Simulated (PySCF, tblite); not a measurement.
# C₄H₇NSeSi: geometry, infrared bands and NMR shifts

Wanted: the infrared bands and NMR shifts of C₄H₇NSeSi (`Cc1[se]cnc1[SiH3]`), by calculation.

Computed with tblite 0.8.0 and PySCF 2.14.0, with density-fitted response routines of our own, on a single molecule in the gas phase. Atoms are numbered from 0 throughout.

## Step 1: The molecule as given

14 atoms, charge 0, multiplicity 1; geometry from: force field or distance geometry start.

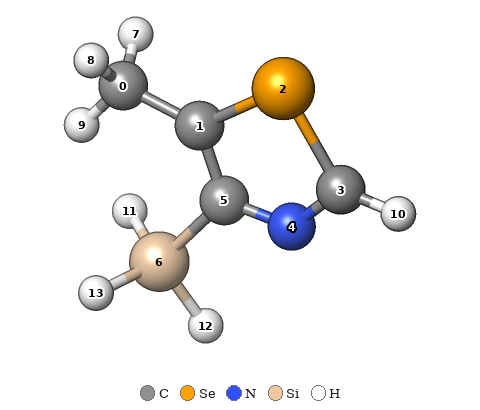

The starting geometry (carbon grey, selenium orange, nitrogen blue, silicon light orange, hydrogen white), atoms numbered.

## Step 2: Relaxing the molecule with GFN2-xTB

The job: settings as JSON, then the geometry in Å.

```
{"job": {"kind": "relax", "xc": "GFN2-xTB", "basis": "xTB"}, "charge": 0, "multiplicity": 1}
C     -0.889300     1.715300     0.154100
C      0.333300     0.860100     0.036300
Se     2.176100     1.366000     0.004100
C      2.669600    -0.539000    -0.153500
N      1.516600    -1.098400    -0.123700
C      0.369500    -0.511700    -0.046700
Si    -1.245300    -1.476300    -0.041000
H     -1.038200     2.304400    -0.780800
H     -0.804700     2.456600     0.976700
H     -1.816800     1.139400     0.307100
H      3.638000    -1.073300    -0.222400
H     -2.201400    -0.819900    -0.929300
H     -1.041000    -2.830100    -0.570100
H     -1.667300    -1.493600     1.367100
```

Launch:

```sh
OMP_NUM_THREADS=1 python probes_run.py task.json out
```

The driver reads the jobs from task.json and runs them one after another.

Output:

```text
step      E/eV     max force
  0    -541.81591    4.439
  1    -542.09491    2.151
  2    -542.21872    1.261
  3    -542.32119    0.991
  4    -542.39040    0.731
  5    -542.43270    0.700
  6    -542.46378    0.428
  7    -542.48552    0.335
  8    -542.50070    0.397
  9    -542.51056    0.284
 10    -542.51642    0.195
 11    -542.52082    0.223
 12    -542.52523    0.236
 13    -542.53093    0.244
 14    -542.53728    0.221
 15    -542.54206    0.156
 16    -542.54428    0.093
 17    -542.54540    0.113
 18    -542.54669    0.104
 19    -542.54804    0.102
 20    -542.54905    0.082
 21    -542.54975    0.083
 22    -542.55053    0.080
 23    -542.55171    0.103
 24    -542.55321    0.101
 25    -542.55454    0.106
 26    -542.55532    0.079
 27    -542.55574    0.057
 28    -542.55604    0.063
 29    -542.55635    0.048
 30    -542.55664    0.052
 31    -542.55690    0.047
 32    -542.55710    0.037
 33    -542.55724    0.034
 34    -542.55736    0.025
 35    -542.55747    0.025
 36    -542.55757    0.024
 37    -542.55766    0.026
 38    -542.55774    0.027
 39    -542.55782    0.022
 40    -542.55790    0.024
 41    -542.55795    0.016
 42    -542.55798    0.015
 43    -542.55800    0.013
 44    -542.55802    0.012
 45    -542.55804    0.013
 46    -542.55806    0.014
 47    -542.55808    0.014
 48    -542.55810    0.013
 49    -542.55813    0.016
 50    -542.55817    0.020
 51    -542.55824    0.025
 52    -542.55837    0.035
 53    -542.55859    0.048
 54    -542.55891    0.052
 55    -542.55930    0.055
 56    -542.55971    0.049
 57    -542.56006    0.045
 58    -542.56034    0.039
 59    -542.56053    0.036
 60    -542.56069    0.036
 61    -542.56083    0.043
 62    -542.56103    0.066
 63    -542.56125    0.048
 64    -542.56156    0.020
 65    -542.56160    0.018
 66    -542.56167    0.013
 67    -542.56169    0.012
 68    -542.56171    0.013
 69    -542.56173    0.013
 70    -542.56175    0.011
 71    -542.56176    0.008
```

Along the way: (not every step is listed)

| step | energy from step 0 (eV) | largest force (eV/Å) |
| --- | --- | --- |
| 0 | 0.0000 | 4.4387 |
| 1 | -0.2790 | 2.1507 |
| 2 | -0.4028 | 1.2613 |
| 3 | -0.5053 | 0.9909 |
| 4 | -0.5745 | 0.7307 |
| 5 | -0.6168 | 0.7004 |
| 6 | -0.6479 | 0.4277 |
| 7 | -0.6696 | 0.3354 |
| 8 | -0.6848 | 0.3974 |
| 13 | -0.7150 | 0.2439 |
| 18 | -0.7308 | 0.1043 |
| 23 | -0.7358 | 0.1029 |
| 28 | -0.7401 | 0.0628 |
| 33 | -0.7413 | 0.0341 |
| 38 | -0.7418 | 0.0270 |
| 43 | -0.7421 | 0.0127 |
| 48 | -0.7422 | 0.0132 |
| 53 | -0.7427 | 0.0483 |
| 58 | -0.7444 | 0.0388 |
| 63 | -0.7453 | 0.0478 |
| 66 | -0.7458 | 0.0130 |
| 67 | -0.7458 | 0.0122 |
| 68 | -0.7458 | 0.0130 |
| 69 | -0.7458 | 0.0131 |
| 70 | -0.7458 | 0.0112 |
| 71 | -0.7459 | 0.0083 |

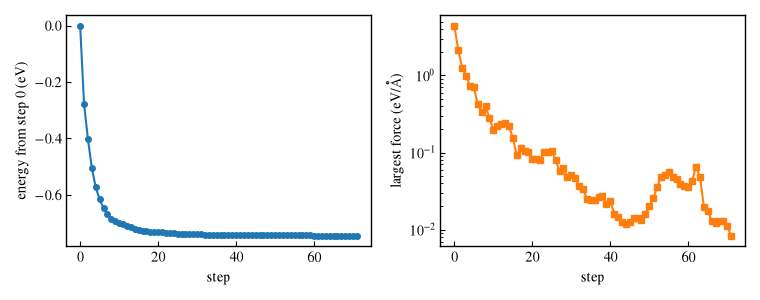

Energy and force, step by step.

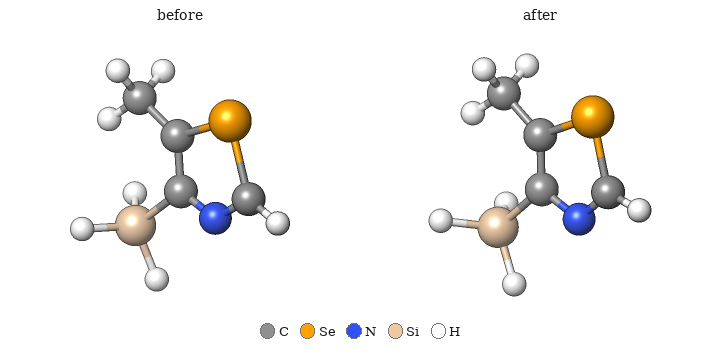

The geometry before (left) and after (right).

Close pairs (by a distance rule), those that changed most:

| bond | before (Å) | after (Å) | change (Å) |
| --- | --- | --- | --- |
| Se2–C3 | 1.974 | 1.892 | -0.082 |
| N4–C5 | 1.291 | 1.361 | +0.070 |
| C3–H10 | 1.108 | 1.076 | -0.032 |
| C0–H7 | 1.115 | 1.091 | -0.024 |
| C1–Se2 | 1.911 | 1.888 | -0.023 |
| C0–H8 | 1.111 | 1.090 | -0.021 |
| C0–H9 | 1.102 | 1.088 | -0.015 |
| Si6–H12 | 1.468 | 1.457 | -0.011 |

The end geometry stands in the next job.

## Step 3: Vibrational analysis with GFN2-xTB

The job: settings as JSON, then the geometry in Å.

```
{"job": {"kind": "ir", "xc": "GFN2-xTB", "basis": "xTB"}, "charge": 0, "multiplicity": 1}
C     -0.772330     1.781720     0.219204
C      0.356200     0.825385     0.057404
Se     2.152346     1.402597    -0.014426
C      2.494940    -0.447902    -0.207966
N      1.463163    -1.190258    -0.206995
C      0.280633    -0.531215    -0.064791
Si    -1.278770    -1.586122    -0.067024
H     -0.886747     2.394558    -0.675780
H     -0.593727     2.449378     1.062019
H     -1.698451     1.237485     0.389438
H      3.496272    -0.827176    -0.312015
H     -2.144107    -1.145464    -1.167509
H     -0.877056    -2.976629    -0.233375
H     -1.993043    -1.386830     1.199652
```

Output:

```text
mode    cm-1     km/mol
  1      26.0      0.47
  2      81.1      0.05
  3     109.6      0.36
  4     170.9      1.09
  5     237.7      1.04
  6     272.6      1.84
  7     325.9      7.86
  8     420.4      0.91
  9     476.1      4.64
 10     526.1     55.24
 11     539.5     43.95
 12     607.2      9.89
 13     607.7     25.74
 14     645.3     16.52
 15     750.4      8.69
 16     771.3    146.76
 17     776.6    516.44
 18     793.5    271.25
 19     828.4     16.53
 20    1022.3      4.02
 21    1032.4      0.78
 22    1100.6     26.06
 23    1152.3     55.31
 24    1267.9    102.02
 25    1395.3     16.70
 26    1458.8     31.97
 27    1463.1      9.59
 28    1493.5    131.56
 29    1522.1     80.26
 30    2222.8    401.14
 31    2229.7    184.45
 32    2323.4    243.31
 33    2988.3     13.18
 34    3006.0      9.12
 35    3035.1     16.99
 36    3097.9     12.74
```

Which atoms move in the most intense modes:

| cm⁻¹ | km/mol | atoms |
| --- | --- | --- |
| 771 | 146.8 | H12 55 %, H11 26 %, H13 14 % |
| 777 | 516.4 | H13 35 %, H12 29 %, H11 23 % |
| 794 | 271.2 | H11 46 %, H13 46 % |
| 1268 | 102.0 | C5 57 %, N4 28 % |
| 1494 | 131.6 | C1 33 %, C5 22 %, C3 11 % |
| 2223 | 401.1 | H13 60 %, H11 36 % |
| 2230 | 184.4 | H11 61 %, H13 37 % |
| 2323 | 243.3 | H12 97 % |

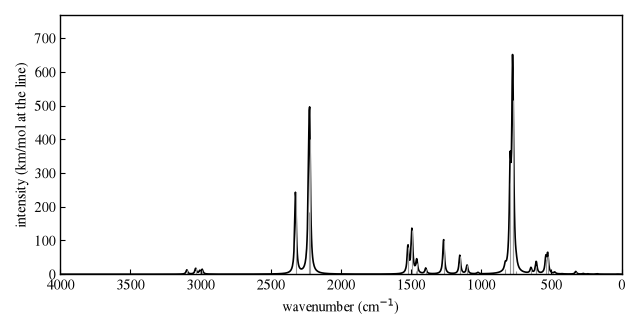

The infrared spectrum from these modes, unscaled. Lines are broadened to a width of 14 cm⁻¹ (Lorentzian).

## Step 4: Nuclear shieldings: PBE0/pcSseg-1

Settings changed since step 3:

```diff
@@ -1,2 +1,2 @@
-{"job": {"kind": "ir", "xc": "GFN2-xTB", "basis": "xTB"}, "charge": 0, "multiplicity": 1}
+{"job": {"kind": "nmr", "xc": "PBE0", "basis": "pcSseg-1"}, "charge": 0, "multiplicity": 1}
 C     -0.772330     1.781720     0.219204
```

With the program's defaults for keys left out, this is: GIAO PBE0/pcSseg-1 NMR shielding, non-relativistic, gas phase.

Output:

```text
coarse grid: 56888 points
cycle   1  E = -2901.4156831666  dE =  3.657e-03  |g| = 7.672e-01  |ddm| = 3.864e+00
cycle   2  E = -2901.3231429786  dE =  9.254e-02  |g| = 8.470e-01  |ddm| = 1.208e+00
cycle   3  E = -2901.4292458585  dE = -1.061e-01  |g| = 3.635e-01  |ddm| = 1.190e+00
cycle   4  E = -2901.4628889647  dE = -3.364e-02  |g| = 6.400e-02  |ddm| = 4.293e-01
cycle   5  E = -2901.4635642741  dE = -6.753e-04  |g| = 2.466e-02  |ddm| = 7.653e-02
cycle   6  E = -2901.4637015949  dE = -1.373e-04  |g| = 1.013e-02  |ddm| = 3.194e-02
cycle   7  E = -2901.4637268282  dE = -2.523e-05  |g| = 2.465e-03  |ddm| = 1.157e-02
cycle   8  E = -2901.4637284892  dE = -1.661e-06  |g| = 7.774e-04  |ddm| = 3.247e-03
final grid: 118432 points
cycle   9  E = -2901.4636980466  dE =  1.969e-07  |g| = 1.238e-03  |ddm| = 2.988e-03
cycle  10  E = -2901.4636971582  dE =  8.884e-07  |g| = 2.173e-03  |ddm| = 3.425e-03
cycle  11  E = -2901.4636984485  dE = -1.290e-06  |g| = 2.615e-04  |ddm| = 2.321e-03
cycle  12  E = -2901.4636984653  dE = -1.679e-08  |g| = 3.078e-05  |ddm| = 2.522e-04
cycle  13  E = -2901.4636984656  dE = -2.115e-10  |g| = 6.711e-06  |ddm| = 3.469e-05
converged SCF energy = -2901.4636984656

GIAO shielding tensors (ppm)
atom      isotropic    diamagn.    paramagn.     s11        s22        s33       span
  0 C      167.832     246.424     -78.593    152.983    164.629    185.883     32.900
  1 C       19.354     263.100    -243.746    -62.767     19.170    101.661    164.428
  2 Se     984.091    2999.824   -2015.733    435.101   1184.115   1333.057    897.956
  3 C       22.051     255.955    -233.904    -56.588     31.226     91.515    148.103
  4 N     -122.915     330.735    -453.650   -431.244   -112.714    175.214    606.457
  5 C       40.186     252.991    -212.805    -26.551     43.868    103.242    129.793
  6 Si     430.627     880.751    -450.124    396.764    433.825    461.291     64.527
  7 H       28.786      28.496       0.290     23.865     27.125     35.368     11.503
  8 H       28.704      28.456       0.249     22.816     28.182     35.115     12.299
  9 H       29.009      30.732      -1.723     23.360     29.165     34.503     11.144
 10 H       22.870      29.754      -6.885     19.413     20.650     28.546      9.133
 11 H       27.088      29.330      -2.242     23.376     26.094     31.795      8.419
 12 H       26.895      28.619      -1.724     22.784     25.714     32.187      9.403
 13 H       27.057      29.296      -2.239     23.376     26.052     31.742      8.367
```

Wall time 56 s (1 thread of Arm Neoverse N1, shared host); peak memory 0.8 GiB.

Shifts follow as δ = σ(reference) − σ, with reference shieldings (ppm) from runs at the same level and on the same kind of geometry: 1H TMS 31.72, 13C TMS 186.9, 29Si TMS 349.2, 15N NH3 267.7, 77Se Me2Se 1758. The references are single molecules in the gas phase, so shifts against H2O, NH3, PH3, H3PO4 or CFCl3 are not on the usual liquid scales and can be off by tens of ppm. Atoms listed in one row are averaged.

| atoms | environment | σ (ppm) | δ (ppm) |
| --- | --- | --- | --- |
| C1 | substituted aromatic carbon | 19.4 | 167.6 |
| C3 | aromatic CH next to a ring nitrogen | 22.1 | 164.9 |
| C5 | substituted aromatic carbon next to a ring nitrogen | 40.2 | 146.7 |
| C0 | methyl carbon on an aromatic ring | 167.8 | 19.1 |
| H10 | hydrogen on an aromatic CH next to a ring nitrogen | 22.87 | 8.85 |
| H11, H12, H13 | hydrogen on a silicon bonded to C | 27.01 | 4.70 |
| H7, H8, H9 | hydrogen on a methyl carbon on an aromatic ring | 28.83 | 2.88 |
| Se2 | selenium bonded to 2 C, in a 5-membered ring | 984 | 774 |
| N4 | pyridine-type nitrogen of an azole | -122.9 | 390.6 |
| Si6 | silicon bonded to C, 3 H | 430.6 | -81.5 |

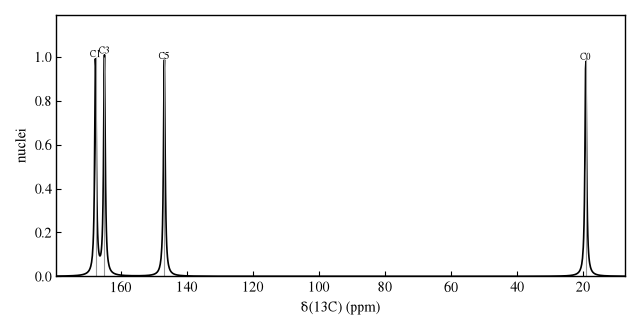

13C lines at the computed shifts, without couplings. Lines are broadened to a width of 0.59 ppm (Lorentzian).

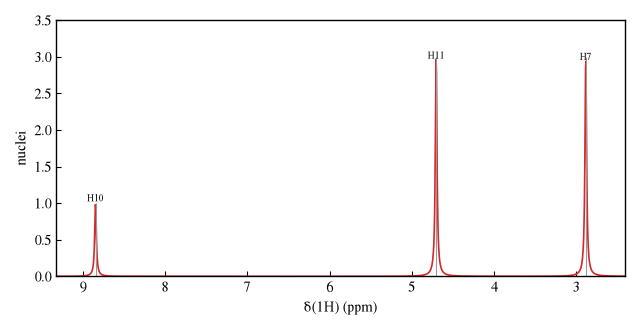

1H lines at the computed shifts, without couplings. Lines are broadened to a width of 0.02 ppm (Lorentzian).

The run also stored atomic charges by several schemes (e):

| atoms | Mulliken | IAO | Hirshfeld | ESP fit |
| --- | --- | --- | --- | --- |
| C0 | -0.13 | -0.42 | -0.12 | -0.38 |
| C1 | -0.50 | -0.15 | -0.03 | -0.13 |
| Se2 | 0.14 | 0.29 | 0.12 | 0.06 |
| C3 | 0.04 | -0.17 | -0.02 | -0.04 |
| N4 | -0.38 | -0.26 | -0.17 | -0.46 |
| C5 | -0.01 | -0.21 | -0.08 | 0.22 |
| Si6 | 0.52 | 0.61 | 0.31 | 0.41 |

Mulliken charges:

C0 -0.13; C1 -0.50; Se2 0.14; C3 0.04; N4 -0.38; C5 -0.01; Si6 0.52; H7 0.14; H8 0.14; H9 0.14; H10 0.13; H11 -0.08; H12 -0.06; H13 -0.08

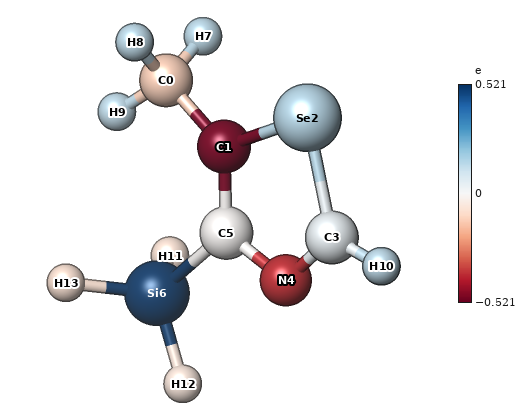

Mulliken charges, as colours on the atoms.

Mayer bond orders: C0–C1 1.08, C1–Se2 1.21, Se2–C3 1.10, C3–N4 1.73, N4–C5 1.23, C5–Si6 0.87, C5–C1 1.47.

Ring of atoms C1, Se2, C3, N4, C5: NICS(0) -11.0, NICS(1) -10.7, NICS(1)zz -23.3 ppm (means of both faces).

## Step 5: Outcome

| quantity | value |
| --- | --- |
| strongest single infrared mode (GFN2-xTB) | 777 cm⁻¹, 516 km/mol |
| zero-point energy (GFN2-xTB) | 58.3 kcal/mol |
| 13C shifts against TMS (PBE0/pcSseg-1) | 167.6, 164.9, 146.7, 19.1 ppm |
| 1H shifts against TMS (PBE0/pcSseg-1, means over atoms taken as alike) | 8.85, 4.70, 2.88 ppm |
| 77Se shifts against Me2Se (PBE0/pcSseg-1) | 774 ppm |
| 15N shifts against NH3 (PBE0/pcSseg-1) | 390.6 ppm |
| 29Si shifts against TMS (PBE0/pcSseg-1) | -81.5 ppm |

Relaxing lowered the energy by 0.746 eV in 71 steps; the close pair that moved most is Se2–C3, from 1.974 to 1.892 Å. All 36 modes are real, so the xTB geometry is a minimum. The strongest single mode, at 777 cm⁻¹, is spread over several atoms, H13, H12, H11 among them. GFN2-xTB is a fitted tight-binding method: band positions and strengths are rough. Its intensities can rank the bands wrongly. At PBE0/pcSseg-1: Shielding is most anisotropic at Se2 (span 898 ppm, paramagnetic term -2016 ppm). NICS(1)zz of -23 ppm above the planar ring from C1 marks a diatropic (aromatic) ring current. Spin-orbit coupling is left out, which matters for shieldings and couplings at and beside the heavy atoms.
